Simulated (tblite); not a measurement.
# Geometry relaxation of C₅H₁₂GeS₂ (part 1 of 4)

The run: geometry relaxation of C₅H₁₂GeS₂. Method and program: GFN2-xTB geometry optimisation, gas phase (tblite 0.8.0).

It belongs to a series of runs on one base structure; here: H on C replaced by iPr.

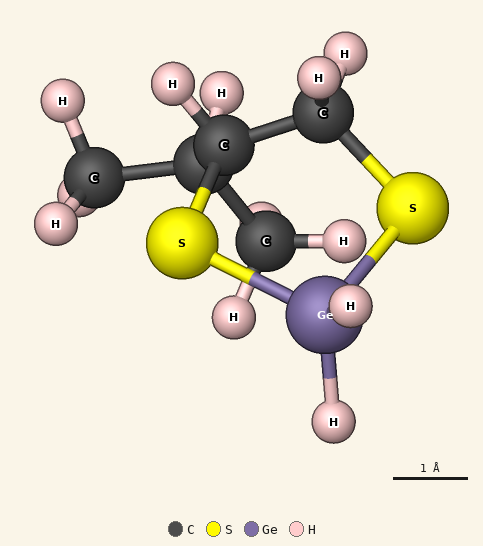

The structure as given in the input (ball-and-stick view, seen at a tilt). Sticks mark near contacts.

### Input file
```
{"job": {"kind": "relax", "xc": "GFN2-xTB", "basis": "xTB"}, "charge": 0, "multiplicity": 1}
C     -0.952900    -1.432600    -0.154200
C     -1.102700     0.006300    -0.538500
C     -2.120600     0.744600     0.306700
C      0.170500     0.800700    -0.675000
C      1.145600     0.337000    -1.658800
S      2.136100    -1.037000    -1.132900
Ge     2.695200    -0.235100     0.871700
S      0.979900     1.185300     0.903500
H     -0.975400    -1.611600     0.952700
H     -1.922700    -1.926300    -0.493200
H     -0.172800    -1.999300    -0.640800
H     -1.560200     0.004300    -1.561500
H     -2.479000     1.583800    -0.362600
H     -1.731200     1.204200     1.204400
H     -3.052800     0.139300     0.450900
H     -0.182200     1.794400    -1.014300
H      0.581500     0.093200    -2.602500
H      1.842100     1.192900    -1.885000
H      2.627600    -1.299200     1.977500
H      4.068700     0.465700     0.819800
```

The first line tells a small driver script what to run in tblite; the rest is the geometry in Å.

Launch command:
```bash
OMP_NUM_THREADS=1 python <driver script> task.json out
```

### The program's output
```
step      E/eV     max force
  0    -687.93436    2.901
  1    -688.24442    0.829
  2    -688.32145    0.634
  3    -688.38530    0.620
  4    -688.43220    0.388
  5    -688.45370    0.340
  6    -688.46981    0.332
  7    -688.48079    0.351
  8    -688.48966    0.255
  9    -688.49755    0.221
 10    -688.50438    0.209
 11    -688.51051    0.217
 12    -688.51699    0.203
 13    -688.52453    0.196
 14    -688.53259    0.216
 15    -688.53985    0.189
 16    -688.54538    0.160
 17    -688.54913    0.144
 18    -688.55192    0.129
 19    -688.55395    0.087
 20    -688.55571    0.091
 21    -688.55798    0.160
 22    -688.56102    0.194
 23    -688.56426    0.154
 24    -688.56716    0.133
 25    -688.56988    0.138
 26    -688.57300    0.184
 27    -688.57699    0.211
 28    -688.58139    0.144
 29    -688.58509    0.146
 30    -688.58799    0.128
 31    -688.59084    0.139
 32    -688.59347    0.119
 33    -688.59552    0.085
 34    -688.59714    0.085
 35    -688.59878    0.109
 36    -688.60060    0.114
 37    -688.60254    0.100
 38    -688.60455    0.088
 39    -688.60623    0.085
 40    -688.60761    0.080
 41    -688.60887    0.089
 42    -688.60986    0.090
 43    -688.61064    0.062
 44    -688.61130    0.072
 45    -688.61189    0.079
 46    -688.61249    0.076
 47    -688.61311    0.061
 48    -688.61369    0.059
 49    -688.61420    0.072
 50    -688.61472    0.089
 51    -688.61532    0.081
 52    -688.61595    0.063
 53    -688.61650    0.049
 54    -688.61693    0.066
 55    -688.61735    0.075
 56    -688.61783    0.067
 57    -688.61833    0.050
 58    -688.61881    0.048
 59    -688.61930    0.057
 60    -688.61983    0.050
 61    -688.62032    0.046
 62    -688.62070    0.042
 63    -688.62100    0.036
 64    -688.62130    0.042
 65    -688.62163    0.044
 66    -688.62190    0.033
 67    -688.62208    0.030
 68    -688.62223    0.032
 69    -688.62243    0.038
 70    -688.62266    0.042
 71    -688.62288    0.036
 72    -688.62308    0.040
 73    -688.62331    0.046
 74    -688.62362    0.052
 75    -688.62394    0.041
 76    -688.62418    0.033
 77    -688.62433    0.029
 78    -688.62447    0.034
 79    -688.62462    0.030
 80    -688.62475    0.022
 81    -688.62485    0.025
 82    -688.62496    0.029
 83    -688.62509    0.028
 84    -688.62524    0.031
 85    -688.62536    0.023
 86    -688.62542    0.019
 87    -688.62547    0.016
 88    -688.62553    0.019
 89    -688.62559    0.019
 90    -688.62564    0.018
 91    -688.62568    0.014
 92    -688.62571    0.017
 93    -688.62573    0.019
 94    -688.62575    0.014
 95    -688.62576    0.007
```

### Trajectory as extended XYZ (Å, eV, eV/Å), 41 of the 96 frames kept, from step=0 to step=95
```
20
Properties=species:S:1:pos:R:3:forces:R:3 step=0 energy=-687.93436
C    -0.9529   -1.4326   -0.1542   -2.1460  -1.7370   0.8920
C    -1.1027    0.0063   -0.5385   -0.5100  -0.2940  -0.8650
C    -2.1206    0.7446    0.3067   -1.6550   0.9170  -1.2510
C     0.1705    0.8007   -0.6750   -1.0410   1.3520   0.7050
C     1.1456    0.3370   -1.6588    0.5620   0.9910  -2.0000
S     2.1361   -1.0370   -1.1329    0.8810  -1.2420  -0.1190
Ge    2.6952   -0.2351    0.8717   -0.4140   0.0690  -0.3670
S     0.9799    1.1853    0.9035    0.2580   0.3590   0.9530
H    -0.9754   -1.6116    0.9527    0.5460   0.3570  -0.8640
H    -1.9227   -1.9263   -0.4932    1.0010   0.3180   0.3580
H    -0.1728   -1.9993   -0.6408    0.2470   0.2330   0.1000
H    -1.5602    0.0043   -1.5615    0.4700  -0.0640   0.3030
H    -2.4790    1.5838   -0.3626    0.2950  -0.4230   0.8850
H    -1.7312    1.2042    1.2044   -0.0370  -0.3950   0.2050
H    -3.0528    0.1393    0.4509    1.0750   0.3460   0.3300
H    -0.1822    1.7944   -1.0143    0.2300  -0.0250   0.1300
H     0.5815    0.0932   -2.6025    0.7850  -0.1150   0.6850
H     1.8421    1.1929   -1.8850   -0.4440  -0.7030  -0.0370
H     2.6276   -1.2992    1.9775    0.1210   0.1920  -0.2140
H     4.0687    0.4657    0.8198   -0.2240  -0.1380   0.1710
20
Properties=species:S:1:pos:R:3:forces:R:3 step=2 energy=-688.32145
C    -0.9971   -1.4695   -0.1405    0.0440   0.1490  -0.0580
C    -1.1206   -0.0044   -0.5522   -0.1420  -0.0270   0.1030
C    -2.1521    0.7662    0.2809    0.1270  -0.0610  -0.0370
C     0.1535    0.8265   -0.6621    0.0000  -0.0370   0.0520
C     1.1543    0.3596   -1.6936   -0.0240  -0.0900   0.3800
S     2.1597   -1.0690   -1.1397    0.2480  -0.2250  -0.2800
Ge    2.6822   -0.2337    0.8590   -0.2470  -0.0170  -0.2990
S     0.9859    1.1970    0.9321   -0.0180   0.2040   0.4060
H    -0.9592   -1.6023    0.9360    0.2940   0.1060   0.0670
H    -1.9063   -1.9253   -0.4856   -0.4240  -0.4710  -0.0270
H    -0.1715   -1.9892   -0.6333   -0.1150   0.2330   0.2240
H    -1.5473    0.0009   -1.5597    0.1750  -0.1400  -0.2840
H    -2.4760    1.5821   -0.3432   -0.2210   0.5320   0.0060
H    -1.7362    1.1879    1.2031   -0.1620  -0.4080  -0.1830
H    -3.0268    0.1466    0.4623    0.1340  -0.0170   0.2860
H    -0.1784    1.8024   -1.0113   -0.0130   0.3610   0.0900
H     0.6027    0.0876   -2.5900    0.2730  -0.2090  -0.1260
H     1.8356    1.1788   -1.8901    0.2130   0.0690  -0.2650
H     2.6317   -1.2925    1.9701    0.0920   0.1710  -0.1980
H     4.0607    0.4609    0.8256   -0.2330  -0.1240   0.1400
20
Properties=species:S:1:pos:R:3:forces:R:3 step=5 energy=-688.45370
C    -1.0240   -1.4711   -0.1391    0.0380   0.1930   0.0280
C    -1.1373   -0.0051   -0.5593    0.1150   0.1840  -0.1710
C    -2.1616    0.7751    0.2584   -0.0670  -0.0290   0.0300
C     0.1477    0.8392   -0.6496    0.1210  -0.0340  -0.0130
C     1.1613    0.3600   -1.6772    0.1230  -0.1110   0.0250
S     2.1913   -1.0971   -1.1713   -0.1180   0.3110  -0.0690
Ge    2.6521   -0.2352    0.8236   -0.0310  -0.0140  -0.0240
S     0.9820    1.2183    0.9773   -0.1710  -0.1500  -0.2410
H    -0.9232   -1.5861    0.9369   -0.0220   0.0870   0.0600
H    -1.9317   -1.9700   -0.4772    0.0600  -0.0770   0.2120
H    -0.1791   -1.9628   -0.6116   -0.0150   0.0310  -0.0670
H    -1.5215   -0.0156   -1.5866    0.0830  -0.0400  -0.1460
H    -2.4961    1.6289   -0.3267   -0.1060   0.0420   0.1240
H    -1.7482    1.1419    1.1914    0.1490  -0.0330   0.0790
H    -3.0085    0.1455    0.4955   -0.2070  -0.0530  -0.0310
H    -0.1750    1.8343   -0.9956    0.0840  -0.1260   0.1700
H     0.6427    0.0635   -2.5917    0.0970  -0.0740   0.0880
H     1.8509    1.1733   -1.9167    0.0180  -0.1000   0.0140
H     2.6427   -1.2716    1.9447    0.0070   0.0360  -0.1130
H     4.0302    0.4454    0.8429   -0.1620  -0.0420   0.0440
20
Properties=species:S:1:pos:R:3:forces:R:3 step=7 energy=-688.48079
C    -1.0271   -1.4586   -0.1375    0.0190  -0.0610   0.0520
C    -1.1357    0.0056   -0.5712   -0.1400  -0.0790  -0.0290
C    -2.1673    0.7752    0.2553   -0.0770   0.0270   0.0330
C     0.1544    0.8389   -0.6482   -0.0150  -0.0410  -0.0720
C     1.1702    0.3537   -1.6709   -0.0070   0.1410  -0.1850
S     2.1924   -1.0845   -1.1837    0.0600  -0.0140   0.0500
Ge    2.6420   -0.2364    0.8132   -0.0370   0.0150   0.0420
S     0.9698    1.2132    0.9732   -0.0470  -0.1550  -0.0660
H    -0.9156   -1.5753    0.9413   -0.0380   0.1620  -0.0470
H    -1.9338   -1.9858   -0.4601    0.2170   0.1570   0.2270
H    -0.1824   -1.9537   -0.6105   -0.0310   0.0410  -0.0590
H    -1.5091   -0.0221   -1.6037    0.0590   0.0490  -0.0670
H    -2.5088    1.6436   -0.3137   -0.0440  -0.1130   0.1820
H    -1.7415    1.1274    1.1927    0.0830  -0.0400  -0.0240
H    -3.0174    0.1420    0.5012   -0.0120   0.0530  -0.1380
H    -0.1683    1.8348   -0.9807    0.0880  -0.0390   0.0340
H     0.6590    0.0520   -2.5869    0.0030  -0.0410   0.0510
H     1.8568    1.1660   -1.9227    0.0100  -0.0350   0.0440
H     2.6459   -1.2643    1.9306   -0.0250  -0.0550  -0.0450
H     4.0116    0.4389    0.8503   -0.0650   0.0300   0.0170
20
Properties=species:S:1:pos:R:3:forces:R:3 step=10 energy=-688.50438
C    -1.0212   -1.4469   -0.1313    0.0690   0.0460   0.0000
C    -1.1460    0.0080   -0.5846    0.0200  -0.0090  -0.0110
C    -2.1744    0.7727    0.2568    0.0780  -0.0660  -0.0350
C     0.1549    0.8310   -0.6564   -0.0860   0.0030  -0.0280
C     1.1752    0.3582   -1.6791   -0.0340  -0.0620   0.0210
S     2.2011   -1.0759   -1.1884    0.0870  -0.1150   0.0180
Ge    2.6299   -0.2372    0.8099    0.0180  -0.0460   0.0360
S     0.9530    1.1897    0.9648   -0.0190  -0.0440   0.1530
H    -0.9112   -1.5445    0.9451    0.1100   0.1590   0.0790
H    -1.9190   -1.9847   -0.4204   -0.1190   0.0040   0.0350
H    -0.1866   -1.9419   -0.6173    0.0600   0.0040  -0.0050
H    -1.4943   -0.0216   -1.6262   -0.0800   0.0320   0.0190
H    -2.5266    1.6474   -0.2837   -0.0110   0.0440   0.0150
H    -1.7263    1.1090    1.1912   -0.0170  -0.0860  -0.0290
H    -3.0293    0.1435    0.4897    0.0170  -0.0160  -0.0410
H    -0.1533    1.8332   -0.9663   -0.0160   0.0810  -0.1010
H     0.6693    0.0368   -2.5841   -0.0710   0.0010  -0.1460
H     1.8663    1.1620   -1.9246    0.0110   0.1040  -0.0210
H     2.6446   -1.2673    1.9139   -0.0430  -0.1280   0.0280
H     3.9887    0.4392    0.8589    0.0260   0.0940   0.0120
20
Properties=species:S:1:pos:R:3:forces:R:3 step=12 energy=-688.51699
C    -1.0146   -1.4391   -0.1264   -0.0100   0.0570  -0.0050
C    -1.1528    0.0074   -0.5944    0.1290   0.1090  -0.0550
C    -2.1750    0.7676    0.2538    0.0050  -0.0100  -0.0420
C     0.1484    0.8279   -0.6638    0.1030   0.0820   0.0150
C     1.1758    0.3585   -1.6862    0.0380  -0.1340   0.0460
S     2.2151   -1.0818   -1.1898   -0.0560   0.0730  -0.0450
Ge    2.6234   -0.2416    0.8107    0.0640  -0.0720   0.0310
S     0.9409    1.1710    0.9733   -0.0850  -0.0300   0.0410
H    -0.8982   -1.5105    0.9522    0.1670   0.1110   0.0340
H    -1.9167   -1.9817   -0.3909   -0.1130  -0.0280   0.0050
H    -0.1846   -1.9335   -0.6213    0.0440  -0.0170   0.0500
H    -1.4914   -0.0184   -1.6386   -0.1470  -0.0180   0.0280
H    -2.5380    1.6522   -0.2620    0.0600   0.0650  -0.0680
H    -1.7183    1.0891    1.1875   -0.0260  -0.0820   0.0300
H    -3.0335    0.1437    0.4786   -0.0120  -0.0940   0.0120
H    -0.1448    1.8390   -0.9659   -0.0440   0.0020  -0.0870
H     0.6712    0.0275   -2.5930    0.0130   0.0670  -0.0430
H     1.8717    1.1664   -1.9272   -0.1180  -0.0370  -0.0040
H     2.6401   -1.2804    1.9057   -0.0340  -0.1250   0.0390
H     3.9762    0.4474    0.8656    0.0220   0.0830   0.0190
20
Properties=species:S:1:pos:R:3:forces:R:3 step=14 energy=-688.53259
C    -1.0065   -1.4266   -0.1206   -0.0670   0.0320   0.0070
C    -1.1534    0.0129   -0.6097    0.0180   0.0720  -0.0250
C    -2.1755    0.7609    0.2472   -0.0840   0.0720  -0.0030
C     0.1473    0.8299   -0.6729    0.1360   0.0490   0.0220
C     1.1780    0.3507   -1.6934    0.0320   0.0000   0.0110
S     2.2287   -1.0853   -1.1936   -0.1290   0.1630  -0.0600
Ge    2.6208   -0.2526    0.8158    0.0260  -0.0350   0.0150
S     0.9200    1.1440    0.9876   -0.0540  -0.0460  -0.1120
H    -0.8685   -1.4579    0.9620    0.1480   0.0280  -0.1260
H    -1.9200   -1.9765   -0.3527    0.0890   0.0520   0.0420
H    -0.1790   -1.9248   -0.6221   -0.0630  -0.0160   0.1130
H    -1.5008   -0.0148   -1.6507   -0.1070  -0.0440   0.0200
H    -2.5458    1.6610   -0.2402    0.1330   0.0080  -0.0890
H    -1.7111    1.0579    1.1847   -0.0560  -0.0550   0.0590
H    -3.0379    0.1369    0.4637    0.0400  -0.0940   0.0010
H    -0.1375    1.8463   -0.9744    0.0010  -0.0780  -0.0370
H     0.6731    0.0224   -2.6075    0.0960   0.0920   0.1250
H     1.8683    1.1693   -1.9302   -0.1380  -0.1530  -0.0110
H     2.6311   -1.3087    1.8995    0.0000  -0.0690   0.0070
H     3.9635    0.4656    0.8753   -0.0210   0.0210   0.0400
20
Properties=species:S:1:pos:R:3:forces:R:3 step=17 energy=-688.54913
C    -1.0006   -1.4083   -0.1158    0.0360   0.0270   0.0010
C    -1.1539    0.0233   -0.6236   -0.0880  -0.0470   0.0330
C    -2.1794    0.7589    0.2423    0.0180   0.0030   0.0160
C     0.1526    0.8326   -0.6801   -0.1320  -0.0560  -0.0120
C     1.1795    0.3443   -1.6954   -0.0500   0.0910   0.0270
S     2.2293   -1.0750   -1.2009    0.0130  -0.0370   0.0160
Ge    2.6207   -0.2662    0.8229   -0.0530   0.0030  -0.0230
S     0.8985    1.1147    0.9896    0.0560   0.0090  -0.0390
H    -0.8259   -1.4079    0.9598    0.0640  -0.0180  -0.0270
H    -1.9158   -1.9650   -0.3146    0.0560   0.0420   0.0530
H    -0.1802   -1.9202   -0.6119   -0.0380  -0.0250   0.0070
H    -1.5215   -0.0150   -1.6575    0.0010  -0.0090   0.0120
H    -2.5380    1.6700   -0.2322    0.0770  -0.0050  -0.0390
H    -1.7128    1.0255    1.1885   -0.0880   0.0070   0.0360
H    -3.0372    0.1218    0.4476    0.0420   0.0100  -0.0530
H    -0.1301    1.8461   -0.9881    0.0400  -0.0040   0.0010
H     0.6804    0.0271   -2.6111   -0.0190  -0.0120   0.0280
H     1.8559    1.1623   -1.9355    0.0900   0.0570  -0.0500
H     2.6230   -1.3429    1.8951    0.0320   0.0100  -0.0490
H     3.9506    0.4847    0.8887   -0.0580  -0.0460   0.0610
20
Properties=species:S:1:pos:R:3:forces:R:3 step=19 energy=-688.55395
C    -0.9969   -1.3997   -0.1132    0.0490  -0.0230   0.0220
C    -1.1602    0.0247   -0.6276    0.0350  -0.0120   0.0110
C    -2.1810    0.7590    0.2414    0.0300  -0.0220   0.0010
C     0.1468    0.8301   -0.6833   -0.0210   0.0130  -0.0100
C     1.1780    0.3484   -1.6948    0.0130  -0.0010  -0.0090
S     2.2303   -1.0723   -1.2037    0.0120  -0.0380   0.0110
Ge    2.6157   -0.2708    0.8225   -0.0250  -0.0170  -0.0230
S     0.8933    1.1046    0.9866    0.0170   0.0590   0.0130
H    -0.8057   -1.3904    0.9570    0.0480  -0.0110   0.0670
H    -1.9096   -1.9594   -0.2948   -0.0530  -0.0200   0.0420
H    -0.1838   -1.9193   -0.6080    0.0330  -0.0320  -0.0740
H    -1.5271   -0.0165   -1.6612   -0.0170  -0.0080   0.0090
H    -2.5310    1.6738   -0.2302    0.0360   0.0080  -0.0200
H    -1.7189    1.0132    1.1927   -0.0630   0.0300   0.0300
H    -3.0351    0.1171    0.4385   -0.0420   0.0250  -0.0490
H    -0.1240    1.8455   -0.9908   -0.0190   0.0360   0.0070
H     0.6836    0.0266   -2.6090   -0.0630  -0.0220  -0.0370
H     1.8580    1.1622   -1.9412    0.0490   0.0710  -0.0040
H     2.6229   -1.3532    1.8881    0.0240   0.0070  -0.0420
H     3.9395    0.4870    0.8988   -0.0420  -0.0430   0.0560
```

Run time: the GFN2-xTB geometry optimisation behind this (20 atoms in its input) took 0.94 s of wall time on one thread of Arm Neoverse V1, with a peak memory of 0.18 GiB. The host was shared with other jobs.
